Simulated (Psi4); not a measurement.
**Single-point calculation of AgCl**

System: AgCl, multiplicity 3, SMILES [Cl][Ag].
Method: wB97X-V/def2-TZVPP, UKS, core potentials def2 (Psi4 1.11).

The geometry is that of the parent species in another charge or spin state. The geometry comes from this level: PBE0-D4/def2-TZVP.

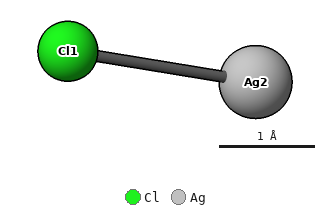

*The input geometry (ball-and-stick view, seen at a tilt; atoms are numbered from 1 in the order of the input). Sticks mark near contacts.*

Bond lengths as drawn: Ag–Cl 2.29 Å.

Input file (calc.py):
```python
import psi4

psi4.set_memory(1600000000)
psi4.set_num_threads(1)
psi4.core.set_output_file('output.dat', False)

with open('agcl.xyz') as f:
    atoms = ''.join(f.readlines()[2:])
m = psi4.geometry('0 3\n' + atoms + 'symmetry c1\nno_reorient\nno_com')

psi4.set_options({
    'reference': 'uks',
    'puream': True,
    'e_convergence': 1e-09,
    'd_convergence': 1e-08,
    'scf_type': 'pk',
    'dft_radial_points': 99,
    'dft_spherical_points': 590,
    'maxiter': 100,
})

result = psi4.energy("wb97x-v/def2-TZVPP", molecule=m)
print(f'wb97x-v/def2-TZVPP energy: {result:.10f} Eh')
for k, v in sorted(psi4.core.scalar_variables().items()):
    print(f'{k:45s} {v:18.10f}')
```

File agcl.xyz:
```
2
AgCl
Cl     0.987600    -0.377500     0.491000
Ag    -0.958100     0.317400    -0.487000
```

Hardware: 1 thread of AMD EPYC (Zen 3), 32 GiB of memory available, shared host.

Launched with:
```bash
python calc.py
```

Log:
```
=> Loading Basis Set <=

    Name: DEF2-TZVPP
    Role: ORBITAL
    Keyword: BASIS

    !!!  WARNING: ECP capability is in beta. Please check occupations closely.  !!!

         ---------------------------------------------------------
                                   SCF
                              UKS Reference
                        1 Threads,   1525 MiB Core
         ---------------------------------------------------------

  ==> Geometry <==

    Molecular point group: c1
    Full point group: C1

    Geometry (in Angstrom), charge = 0, multiplicity = 3:

       Center              X                  Y                   Z               Mass
    ------------   -----------------  -----------------  -----------------  -----------------
         CL           0.987600000000    -0.377500000000     0.491000000000    34.968852682000
         AG          -0.958100000000     0.317400000000    -0.487000000000   106.905091600000

  Running in c1 symmetry.

  Rotational constants: A =    254.48060  B =      0.09277  C =      0.09274 [cm^-1]
  Rotational constants: A = 7629136.54349  B =   2781.19376  C =   2780.18025 [MHz]
  Nuclear repulsion =   74.774855593953035

  Charge       = 0
  Multiplicity = 3
  Electrons    = 36
  Nalpha       = 19
  Nbeta        = 17

  ==> Algorithm <==

  SCF Algorithm Type is PK.
  DIIS enabled.
  MOM disabled.
  Fractional occupation disabled.
  Guess Type is SAD.
  Energy threshold   = 1.00e-09
  Density threshold  = 1.00e-08
  Integral threshold = 1.00e-12

  ==> Primary Basis <==

  Basis Set: DEF2-TZVPP
    Blend: DEF2-TZVPP
    Number of shells: 30
    Number of basis functions: 98
    Number of Cartesian functions: 119
    Spherical Harmonics?: true
    Max angular momentum: 4

  Core potential: DEF2-TZVPP
    Number of shells: 4
    Number of ECP primitives: 14
    Number of ECP core electrons: 28
    Max angular momentum: 3

  ==> DFT Potential <==

   => LibXC <=

    Version 7.1.2

   => Composite Functional: WB97X-V <=

    wB97X-V Hyb-GGA Exchange-Correlation Functional

    Deriv               =              1
    GGA                 =           TRUE
    Meta                =          FALSE

    Exchange Hybrid     =           TRUE
    MP2 Hybrid          =          FALSE

   => Exchange-Correlation Functionals <=

    1.0000   wB97X-V range-separated functional

   => Exact (HF) Exchange <=

    0.8330            HF,LR [omega = 0.3000]
    0.1670               HF

   => LibXC Density Thresholds  <==

    XC_HYB_GGA_XC_WB97X_V:  1.00E-14

   => VV10 Non-Local Parameters <=

    VV10 B              =     6.0000E+00
    VV10 C              =     1.0000E-02

   => Molecular Quadrature <=

    Radial Scheme          =       TREUTLER
    Pruning Scheme         =           NONE
    Nuclear Scheme         =       TREUTLER

    Blocking Scheme        =         OCTREE
    BS radius alpha        =              1
    Pruning alpha          =              1
    Radial Points          =             99
    Spherical Points       =            590
    Total Points           =         109747
    Total Blocks           =            931
    Max Points             =            256
    Max Functions          =             97
    Weights Tolerance      =       1.00E-15

  ==> Integral Setup <==

  Using in-core PK algorithm.
   Calculation information:
      Number of atoms:                   2
      Number of AO shells:              30
      Number of primitives:             50
      Number of atomic orbitals:       119
      Number of basis functions:        98

      Integral cutoff                 1.00e-12
      Number of threads:                 1

  Performing in-core PK
  Using 35305578 doubles for integral storage.
  We computed 100276 shell quartets total.
  Whereas there are 108345 unique shell quartets.

  Computing range-separated integrals for PK
  We computed 100276 wK shell quartets total.
  Whereas there are 108345 wK unique shell quartets.

  ==> DiskJK: Disk-Based J/K Matrices <==

    J tasked:                  Yes
    K tasked:                  Yes
    wK tasked:                 Yes
    Omega:               3.000E-01
    Memory [MiB]:              915
    Schwarz Cutoff:          1E-12

  Cached 100.0% of DFT collocation blocks in 0.224 [GiB].

  Minimum eigenvalue in the overlap matrix is 1.1899915298E-02.
  Reciprocal condition number of the overlap matrix is 3.2183629686E-03.
    Using symmetric orthogonalization.

  ==> Pre-Iterations <==

  SCF Guess: Superposition of Atomic Densities via on-the-fly atomic UHF (no occupation information).

   -------------------------
    Irrep   Nso     Nmo
   -------------------------
     A         98      98
   -------------------------
    Total      98      98
   -------------------------

  ==> Iterations <==

                        Total Energy        Delta E     RMS |[F,P]|

   @UKS iter SAD:  -606.62403218045222   -6.06624e+02   0.00000e+00
   @UKS iter   1:  -606.93531501529435   -3.11283e-01   4.60999e-03 DIIS/ADIIS
   @UKS iter   2:  -606.91596900055845    1.93460e-02   5.77226e-03 DIIS/ADIIS
   @UKS iter   3:  -607.01567655602025   -9.97076e-02   4.65118e-04 DIIS/ADIIS
   @UKS iter   4:  -607.01666294155882   -9.86386e-04   1.59114e-04 DIIS/ADIIS
   @UKS iter   5:  -607.01694950916271   -2.86568e-04   5.10693e-05 DIIS
   @UKS iter   6:  -607.01698188213129   -3.23730e-05   1.16569e-05 DIIS
   @UKS iter   7:  -607.01698366616199   -1.78403e-06   5.00686e-06 DIIS
   @UKS iter   8:  -607.01698402812588   -3.61964e-07   2.20926e-06 DIIS
   @UKS iter   9:  -607.01698417023204   -1.42106e-07   1.64059e-06 DIIS
   @UKS iter  10:  -607.01698426436701   -9.41350e-08   9.62052e-07 DIIS
   @UKS iter  11:  -607.01698433282593   -6.84589e-08   4.88906e-07 DIIS
   @UKS iter  12:  -607.01698435977301   -2.69471e-08   4.07376e-07 DIIS
   @UKS iter  13:  -607.01698437950211   -1.97291e-08   3.78626e-07 DIIS
   @UKS iter  14:  -607.01698441129838   -3.17963e-08   3.43392e-07 DIIS
   @UKS iter  15:  -607.01698444810461   -3.68062e-08   3.13383e-07 DIIS
   @UKS iter  16:  -607.01698449563810   -4.75335e-08   2.63312e-07 DIIS
   @UKS iter  17:  -607.01698454871052   -5.30724e-08   1.68515e-07 DIIS
   @UKS iter  18:  -607.01698457579096   -2.70804e-08   8.94421e-08 DIIS
   @UKS iter  19:  -607.01698457769260   -1.90164e-09   2.43994e-08 DIIS
   @UKS iter  20:  -607.01698457775524   -6.26414e-11   8.85456e-09 DIIS
  Energy and wave function converged.

  ==> Post-Iterations <==

   Electrons on quadrature grid:
      Nalpha   =   18.9999999972 ; deviation = -2.841e-09
      Nbeta    =   16.9999999852 ; deviation = -1.476e-08
      Ntotal   =   35.9999999824 ; deviation = -1.760e-08

   @Spin Contamination Metric:   5.963045579E-03
   @S^2 Expected:                2.000000000E+00
   @S^2 Observed:                2.005963046E+00
   @S   Expected:                1.000000000E+00
   @S   Observed:                1.000000000E+00

    Orbital Energies [Eh]
    ---------------------

    Alpha Occupied:

       1A   -101.528309     2A     -9.567125     3A     -7.326322
       4A     -7.312580     5A     -7.312580     6A     -3.944839
       7A     -2.557834     8A     -2.532838     9A     -2.532838
      10A     -0.953946    11A     -0.583223    12A     -0.539534
      13A     -0.539534    14A     -0.521296    15A     -0.521296
      16A     -0.463901    17A     -0.431700    18A     -0.431700
      19A     -0.268659

    Alpha Virtual:

      20A      0.037145    21A      0.037145    22A      0.086565
      23A      0.135077    24A      0.230188    25A      0.230188
      26A      0.281803    27A      0.379968    28A      0.434238
      29A      0.434238    30A      0.441444    31A      0.441444
      32A      0.464206    33A      0.464206    34A      0.553093
      35A      0.553094    36A      0.587792    37A      0.627637
      38A      0.677517    39A      0.677517    40A      1.037779
      41A      1.526012    42A      1.563250    43A      1.563250
      44A      1.616007    45A      1.616008    46A      1.623276
      47A      1.623276    48A      1.655298    49A      1.655298
      50A      1.728941    51A      1.841215    52A      1.841231
      53A      1.927111    54A      1.927111    55A      1.969982
      56A      2.033386    57A      2.043016    58A      2.064153
      59A      2.064153    60A      2.088637    61A      2.088641
      62A      2.179497    63A      2.179504    64A      2.193765
      65A      2.193765    66A      2.316121    67A      2.316121
      68A      2.348195    69A      2.348195    70A      2.357559
      71A      2.960247    72A      4.853052    73A      4.853053
      74A      4.853199    75A      4.853199    76A      4.900417
      77A      4.900417    78A      5.087516    79A      5.581864
      80A      5.581878    81A      5.582669    82A      5.582669
      83A      5.586808    84A      5.586808    85A      5.589308
      86A      5.589308    87A      5.620615    88A      8.133919
      89A      8.133934    90A      8.182966    91A      8.182966
      92A      8.290776    93A     10.804358    94A     10.804358
      95A     10.937319    96A     24.727105    97A     33.403249
      98A    110.808403

    Beta Occupied:

       1A   -101.524411     2A     -9.563907     3A     -7.314629
       4A     -7.310192     5A     -7.310192     6A     -3.925641
       7A     -2.522085     8A     -2.520007     9A     -2.520007
      10A     -0.924304    11A     -0.528809    12A     -0.528809
      13A     -0.506871    14A     -0.506871    15A     -0.501175
      16A     -0.422481    17A     -0.422481

    Beta Virtual:

      18A     -0.161931    19A     -0.020497    20A      0.063619
      21A      0.063619    22A      0.104525    23A      0.167957
      24A      0.251175    25A      0.251175    26A      0.312816
      27A      0.397870    28A      0.445263    29A      0.445263
      30A      0.451348    31A      0.451348    32A      0.470837
      33A      0.470837    34A      0.556703    35A      0.556704
      36A      0.607828    37A      0.651720    38A      0.693104
      39A      0.693104    40A      1.048100    41A      1.548943
      42A      1.580691    43A      1.580691    44A      1.625676
      45A      1.625677    46A      1.641083    47A      1.641083
      48A      1.670808    49A      1.670808    50A      1.750885
      51A      1.845184    52A      1.845200    53A      1.945163
      54A      1.945163    55A      1.996050    56A      2.058129
      57A      2.070933    58A      2.080652    59A      2.080652
      60A      2.102484    61A      2.102488    62A      2.196084
      63A      2.196091    64A      2.196519    65A      2.196519
      66A      2.329885    67A      2.329885    68A      2.360574
      69A      2.360574    70A      2.383410    71A      2.982541
      72A      4.860453    73A      4.860454    74A      4.864616
      75A      4.864616    76A      4.923761    77A      4.923761
      78A      5.120725    79A      5.592744    80A      5.592758
      81A      5.593097    82A      5.593097    83A      5.599388
      84A      5.599389    85A      5.602680    86A      5.602680
      87A      5.643377    88A      8.134861    89A      8.134876
      90A      8.188742    91A      8.188742    92A      8.298814
      93A     10.807798    94A     10.807798    95A     10.953074
      96A     24.732510    97A     33.410981    98A    110.810838

    Final Occupation by Irrep:
              A
    DOCC [    17 ]
    SOCC [     2 ]
    NA   [    19 ]
    NB   [    17 ]

  @UKS Final Energy:  -607.01698457775524

   => Energetics <=

    Nuclear Repulsion Energy =             74.7748555939530348
    One-Electron Energy =               -1044.4313342809011829
    Two-Electron Energy =                 393.2916672424905755
    DFT Exchange-Correlation Energy =     -30.7968640452636961
    Empirical Dispersion Energy =           0.0000000000000000
    VV10 Nonlocal Energy =                  0.1446909119660300
    Total Energy =                       -607.0169845777552382

  UHF NO Occupations:
  HONO-2 :   17  A 1.9977194
  HONO-1 :   18  A 1.0000000
  HONO-0 :   19  A 1.0000000
  LUNO+0 :   20  A 0.0022806
  LUNO+1 :   21  A 0.0002397
  LUNO+2 :   22  A 0.0001642
  LUNO+3 :   23  A 0.0001642

Computation Completed

Properties will be evaluated at   0.000000,   0.000000,   0.000000 [a0]

Properties computed using the SCF density matrix

 Multipole Moments:

 ------------------------------------------------------------------------------------
     Multipole            Electronic (a.u.)      Nuclear  (a.u.)        Total (a.u.)
 ------------------------------------------------------------------------------------

 L = 1.  Multiply by 2.5417464519 to convert [e a0] to [Debye]
 Dipole X            :          2.4910676           -2.6733955           -0.1823279
 Dipole Y            :          0.7962539           -0.7311350            0.0651189
 Dipole Z            :          1.6204475           -1.7120919           -0.0916444
 Magnitude           :                                                    0.2142023

 ------------------------------------------------------------------------------------

	total time  =         32 seconds =       0.53 minutes
```

Standard output:
```
wb97x-v/def2-TZVPP energy: -607.0169845778 Eh
CURRENT ENERGY                                   -607.0169845778
CURRENT REFERENCE ENERGY                         -607.0169845778
DD SOLVATION ENERGY                                 0.0000000000
DFT FUNCTIONAL TOTAL ENERGY                      -607.0169845778
DFT TOTAL ENERGY                                 -607.0169845778
DFT VV10 ENERGY                                     0.1446909120
DFT XC ENERGY                                     -30.7968640453
GRID ELECTRONS ALPHA                               18.9999999972
GRID ELECTRONS BETA                                16.9999999852
GRID ELECTRONS TOTAL                               35.9999999824
NUCLEAR REPULSION ENERGY                           74.7748555940
ONE-ELECTRON ENERGY                             -1044.4313342809
PCM POLARIZATION ENERGY                             0.0000000000
PE ENERGY                                           0.0000000000
SCF ITERATION ENERGY                             -607.0169845778
SCF ITERATIONS                                     20.0000000000
SCF TOTAL ENERGY                                 -607.0169845778
TWO-ELECTRON ENERGY                               393.2916672425
XC GRID RADIAL POINTS                              99.0000000000
XC GRID SPHERICAL POINTS                          590.0000000000
XC GRID TOTAL POINTS                           109747.0000000000
```

Key numbers:

```json
{"quantity": "outcome", "value": "converged"}
{"quantity": "total energy", "value": "−607.016985 hartree"}
{"quantity": "basis functions", "value": "98"}
{"quantity": "⟨S²⟩", "value": "2.006"}
{"quantity": "dipole moment", "value": "0.54 D"}
{"quantity": "wall time", "value": "33 s"}
{"quantity": "peak memory", "value": "0.72 GiB"}
```
